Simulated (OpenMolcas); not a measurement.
Run report: C10H14, single-point calculation (part 1 of 2)

System: C10H14 (isobutylbenzene), multiplicity 3.
Method: CASPT2/STO-3G (OpenMolcas 26.06).

The geometry is that of the parent species in another charge or spin state. The geometry comes from this level: GFN2-xTB.

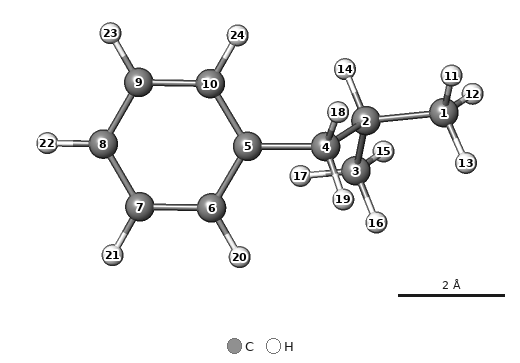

Fig. 1: The structure as given in the input (ball-and-stick view, seen at a tilt; atoms are numbered from 1 in the order of the input).

**The input**
```
&GATEWAY
 Coord
 24
 angstrom
 C       -1.571950      -1.145650      -2.454590
 C       -0.515070      -0.694130      -1.450250
 C        0.417950       0.333260      -2.084200
 C       -1.191180      -0.117900      -0.193880
 C       -0.195520       0.177460       0.889740
 C        0.246340       1.471870       1.129280
 C        1.187730       1.728610       2.111150
 C        1.702120       0.691390       2.868820
 C        1.267020      -0.603440       2.640350
 C        0.326440      -0.856300       1.659060
 H       -2.219710      -1.904500      -2.020870
 H       -1.100760      -1.564510      -3.341020
 H       -2.188520      -0.302940      -2.760900
 H        0.079820      -1.564230      -1.150520
 H        0.910430      -0.088290      -2.957840
 H       -0.143270       1.211230      -2.398270
 H        1.181910       0.646100      -1.376140
 H       -1.919850      -0.844430       0.174160
 H       -1.727830       0.793120      -0.466640
 H       -0.151590       2.288620       0.543570
 H        1.520570       2.741930       2.284460
 H        2.436690       0.889070       3.635520
 H        1.661310      -1.417960       3.231040
 H       -0.013090      -1.868360       1.487960
 Basis=STO-3G
 Group=NoSym
 RICD

&SEWARD

&RASSCF
 FileOrb=$CurrDir/step2.RasOrb
 Spin=3
 Nactel=6 0 0
 Inactive=34
 Ras2=6
 OrbListing=Nothing
 OrbAppear=Compact

&CASPT2
 Imaginary=0.2
 Frozen=10
```

Launched with:
```bash
export MOLCAS_MEM=1860
pymolcas step10.inp > step10.log
```

**Log**
```
--- Start Module: gateway ---

                                              &GATEWAY

                       available to each process: 1.9 GB of memory, 1 thread

++    Symmetry information:
      ---------------------

                    Character Table for C1

                             E
                    a        1  x, y, xy, Rz, z, xz, Ry, yz, Rx, I
--

++    Basis set information:
      ----------------------

      Basis set label: C.STO-3G.........

      Electronic valence basis set:
      ------------------
      Associated Effective Charge   6.000000 au
      Associated Actual Charge      6.000000 au
      Nuclear Model: Point charge

      Shell  nPrim  nBasis  Cartesian Spherical Contaminant
         s       6       2        X
         p       3       1        X

      Basis set label: H.STO-3G.........

      Electronic valence basis set:
      ------------------
      Associated Effective Charge   1.000000 au
      Associated Actual Charge      1.000000 au
      Nuclear Model: Point charge

      Shell  nPrim  nBasis  Cartesian Spherical Contaminant
         s       3       1        X
--

++    Molecular structure info:
      -------------------------

                    ************************************************
                    **** Cartesian Coordinates / bohr, angstrom ****
                    ************************************************

     Center  Label                x              y              z                     x              y              z
        1      C1              -2.970555      -2.164965      -4.638503             -1.571950      -1.145650      -2.454590
        2      C2              -0.973341      -1.311716      -2.740575             -0.515070      -0.694130      -1.450250
        3      C3               0.789811       0.629770      -3.938567              0.417950       0.333260      -2.084200
        4      C4              -2.251004      -0.222799      -0.366380             -1.191180      -0.117900      -0.193880
        5      C5              -0.369479       0.335351       1.681365             -0.195520       0.177460       0.889740
        6      C6               0.465515       2.781431       2.134030              0.246340       1.471870       1.129280
        7      C7               2.244484       3.266599       3.989495              1.187730       1.728610       2.111150
        8      C8               3.216541       1.306538       5.421284              1.702120       0.691390       2.868820
        9      C9               2.394321      -1.140336       4.989538              1.267020      -0.603440       2.640350
       10      C10              0.616882      -1.618172       3.135169              0.326440      -0.856300       1.659060
       11      H11             -4.194644      -3.598983      -3.818891             -2.219710      -1.904500      -2.020870
       12      H12             -2.080135      -2.956495      -6.313613             -1.100760      -1.564510      -3.341020
       13      H13             -4.135703      -0.572474      -5.217345             -2.188520      -0.302940      -2.760900
       14      H14              0.150838      -2.955966      -2.174168              0.079820      -1.564230      -1.150520
       15      H15              1.720463      -0.166844      -5.589508              0.910430      -0.088290      -2.957840
       16      H16             -0.270741       2.288893      -4.532073             -0.143270       1.211230      -2.398270
       17      H17              2.233486       1.220952      -2.600528              1.181910       0.646100      -1.376140
       18      H18             -3.627991      -1.595741       0.329115             -1.919850      -0.844430       0.174160
       19      H19             -3.265125       1.498780      -0.881822             -1.727830       0.793120      -0.466640
       20      H20             -0.286464       4.324865       1.027198             -0.151590       2.288620       0.543570
       21      H21              2.873461       5.181497       4.317004              1.520570       2.741930       2.284460
       22      H22              4.604677       1.680099       6.870137              2.436690       0.889070       3.635520
       23      H23              3.139421      -2.679556       6.105781              1.661310      -1.417960       3.231040
       24      H24             -0.024737      -3.530689       2.811837             -0.013090      -1.868360       1.487960

                    *************************************************
                    **** InterNuclear Distances / bohr, angstrom ****
                    *************************************************

     Atom centers         bohr        angstrom
   22 H22       8 C8      2.040991        1.080046
   21 H21       7 C7      2.041985        1.080572
   23 H23       9 C9      2.042148        1.080658
   20 H20       6 C6      2.042728        1.080965
   24 H24      10 C10     2.043021        1.081120
   17 H17       3 C3      2.055248        1.087590
   12 H12       1 C1      2.055569        1.087760
   15 H15       3 C3      2.055800        1.087882
   11 H11       1 C1      2.055862        1.087915
   13 H13       1 C1      2.056370        1.088184
   16 H16       3 C3      2.056626        1.088319
   19 H19       4 C4      2.063481        1.091947
   18 H18       4 C4      2.065134        1.092822
   14 H14       2 C2      2.070787        1.095813
   10 C10       9 C9      2.612719        1.382591
    8 C8        7 C7      2.614719        1.383650
    7 C7        6 C6      2.615888        1.384268
    9 C9        8 C8      2.617182        1.384953
    6 C6        5 C5      2.624010        1.388566
   10 C10       5 C5      2.627301        1.390308
    5 C5        4 C4      2.836358        1.500936
    3 C3        2 C2      2.883272        1.525762
    2 C2        1 C1      2.884272        1.526291
    4 C4        2 C2      2.907742        1.538711
   12 H12      11 H11     3.332803        1.763643
   13 H13      12 H12     3.333275        1.763893
   16 H16      15 H15     3.333722        1.764130
   13 H13      11 H11     3.334503        1.764543
   17 H17      15 H15     3.335142        1.764881
   17 H17      16 H16     3.338042        1.766415
   19 H19      18 H18     3.342768        1.768917
   18 H18       5 C5      4.021889        2.128292
   20 H20       7 C7      4.037428        2.136515
   24 H24       9 C9      4.038317        2.136985
   19 H19       5 C5      4.038349        2.137002
   23 H23      10 C10     4.039093        2.137396
   21 H21       6 C6      4.040284        2.138026
   24 H24       5 C5      4.042657        2.139282
   20 H20       5 C5      4.043643        2.139804
   21 H21       8 C8      4.043816        2.139895
   23 H23       8 C8      4.045173        2.140614
   22 H22       9 C9      4.046873        2.141513
   14 H14       3 C3      4.047085        2.141625
   22 H22       7 C7      4.047912        2.142063
   14 H14       1 C1      4.054840        2.145729
   14 H14       4 C4      4.062899        2.149993
   18 H18       2 C2      4.068271        2.152836
   19 H19       2 C2      4.075061        2.156429
   16 H16       2 C2      4.082584        2.160411
   13 H13       2 C2      4.084287        2.161312
   15 H15       2 C2      4.084572        2.161462
   12 H12       2 C2      4.086183        2.162315
   17 H17       2 C2      4.088736        2.163666
   11 H11       2 C2      4.095259        2.167118
   10 C10       6 C6      4.514610        2.389029
    9 C9        7 C7      4.521462        2.392655
   20 H20      19 H19     4.528084        2.396159
   10 C10       8 C8      4.531940        2.398199
    8 C8        6 C6      4.533155        2.398842
    7 C7        5 C5      4.555490        2.410662
    9 C9        5 C5      4.556342        2.411112
   18 H18      11 H11     4.641123        2.455977
   21 H21      20 H20     4.641310        2.456076
   24 H24      23 H23     4.646115        2.458618
   23 H23      22 H22     4.662382        2.467226
   22 H22      21 H21     4.666410        2.469358
   15 H15      14 H14     4.680542        2.476836
   17 H17      14 H14     4.686774        2.480134
   14 H14      11 H11     4.690607        2.482163
   14 H14      12 H12     4.702366        2.488385
   18 H18      14 H14     4.732460        2.504310
   10 C10       4 C4      4.736316        2.506350
    3 C3        1 C1      4.737173        2.506804
    4 C4        1 C1      4.747715        2.512382
    5 C5        2 C2      4.757208        2.517406
    6 C6        4 C4      4.759929        2.518846
    4 C4        3 C3      4.768013        2.523124
   15 H15      12 H12     4.769804        2.524072
   24 H24      18 H18     4.784493        2.531845
   19 H19      16 H16     4.786957        2.533148
   16 H16      13 H13     4.857463        2.570459
   19 H19      13 H13     4.883109        2.584030
   19 H19       6 C6      4.965706        2.627738
   24 H24      14 H14     5.022089        2.657575
   18 H18       1 C1      5.043160        2.668725
   18 H18      10 C10     5.088555        2.692747
   17 H17       5 C5      5.088647        2.692796
   14 H14       5 C5      5.095943        2.696657
   24 H24       4 C4      5.098967        2.698257
   20 H20       4 C4      5.146137        2.723218
   19 H19       3 C3      5.151833        2.726232
   12 H12       3 C3      5.170951        2.736349
   15 H15       1 C1      5.186767        2.744719
   11 H11       4 C4      5.205400        2.754579
   16 H16       1 C1      5.209335        2.756661
   17 H17       4 C4      5.214066        2.759165
   13 H13       4 C4      5.215959        2.760166
   10 C10       7 C7      5.219191        2.761877
    9 C9        6 C6      5.220582        2.762613
   13 H13       3 C3      5.228896        2.767013
   16 H16       4 C4      5.251956        2.779215
   19 H19       1 C1      5.255706        2.781200
    8 C8        5 C5      5.271597        2.789609
   17 H17       6 C6      5.289315        2.798985
   20 H20      17 H17     5.398594        2.856813
   14 H14      10 C10     5.495084        2.907873
   18 H18      13 H13     5.662867        2.996660
--

            Nuclear Potential Energy            506.55747386 au

--- Stop Module: gateway /rc=_RC_ALL_IS_WELL_ ---

--- Start Module: seward ---

                                              &SEWARD

                       available to each process: 1.9 GB of memory, 1 thread

               SEWARD will generate:
                  Multipole Moment integrals up to order  2
                  Kinetic Energy integrals
                  Nuclear Attraction integrals (point charge)
                  One-Electron Hamiltonian integrals
                  Velocity integrals
                  Orbital angular momentum around (  0.2593   0.1526   0.7923 )
                  Velocity quadrupole around (  0.2593   0.1526   0.7923 )
                  RI decomposed two-electron repulsion integrals stored Cholesky style
                   - acCD auxiliary basis
                   - CD Threshold:   1.00E-04

                   Integrals are discarded if absolute value <: 1.00E-14
                   Integral cutoff threshold is set to       <: 1.00E-16

            Nuclear Potential Energy            506.55747386 au

      Basis set specifications :
      Symmetry species         a
      Basis functions           64

--- Stop Module: seward /rc=_RC_ALL_IS_WELL_ ---

--- Start Module: rasscf ---

                                              &RASSCF

                       available to each process: 1.9 GB of memory, 1 thread

      Header of the ONEINT file:
      --------------------------

      OrdInt status: non-squared

      Cartesian coordinates in angstrom:
      -----------------------------------------------------
      No.  Label        X            Y            Z
      -----------------------------------------------------
       1   C1        -1.57195000  -1.14565000  -2.45459000
       2   C2        -0.51507000  -0.69413000  -1.45025000
       3   C3         0.41795000   0.33326000  -2.08420000
       4   C4        -1.19118000  -0.11790000  -0.19388000
       5   C5        -0.19552000   0.17746000   0.88974000
       6   C6         0.24634000   1.47187000   1.12928000
       7   C7         1.18773000   1.72861000   2.11115000
       8   C8         1.70212000   0.69139000   2.86882000
       9   C9         1.26702000  -0.60344000   2.64035000
      10   C10        0.32644000  -0.85630000   1.65906000
      11   H11       -2.21971000  -1.90450000  -2.02087000
      12   H12       -1.10076000  -1.56451000  -3.34102000
      13   H13       -2.18852000  -0.30294000  -2.76090000
      14   H14        0.07982000  -1.56423000  -1.15052000
      15   H15        0.91043000  -0.08829000  -2.95784000
      16   H16       -0.14327000   1.21123000  -2.39827000
      17   H17        1.18191000   0.64610000  -1.37614000
      18   H18       -1.91985000  -0.84443000   0.17416000
      19   H19       -1.72783000   0.79312000  -0.46664000
      20   H20       -0.15159000   2.28862000   0.54357000
      21   H21        1.52057000   2.74193000   2.28446000
      22   H22        2.43669000   0.88907000   3.63552000
      23   H23        1.66131000  -1.41796000   3.23104000
      24   H24       -0.01309000  -1.86836000   1.48796000
      -----------------------------------------------------
      Nuclear repulsion energy =  506.55747386

++    Wave function specifications:
      -----------------------------

      Number of closed shell electrons          68
      Number of electrons in active shells       6
      Max number of holes in RAS1 space          0
      Max nr of electrons in RAS3 space          0
      Number of inactive orbitals               34
      Number of active orbitals                  6
      Number of secondary orbitals              24
      Spin quantum number                      1.0
      State symmetry                             1
--

++    Orbital specifications:
      -----------------------

      Symmetry species                           1
                                                 a
      Frozen orbitals                            0
      Inactive orbitals                         34
      Active orbitals                            6
      RAS1 orbitals                              0
      RAS2 orbitals                              6
      RAS3 orbitals                              0
      Secondary orbitals                        24
      Deleted orbitals                           0
      Number of basis functions                 64
--

++    CI expansion specifications:
      ----------------------------

      Number of CSFs                           189
      Number of determinants                   225
      Number of root(s) required                 1
      Root chosen for geometry opt.              1
      CI root used                               1

      highest root included in the CI            1
      max. size of the explicit Hamiltonian    189
--

++    Optimization specifications:
      ----------------------------
```

The OpenMolcas run behind this (24 atoms in its input) took 3.9 s of wall time on one thread of Arm Neoverse V1. The host was shared with other jobs.
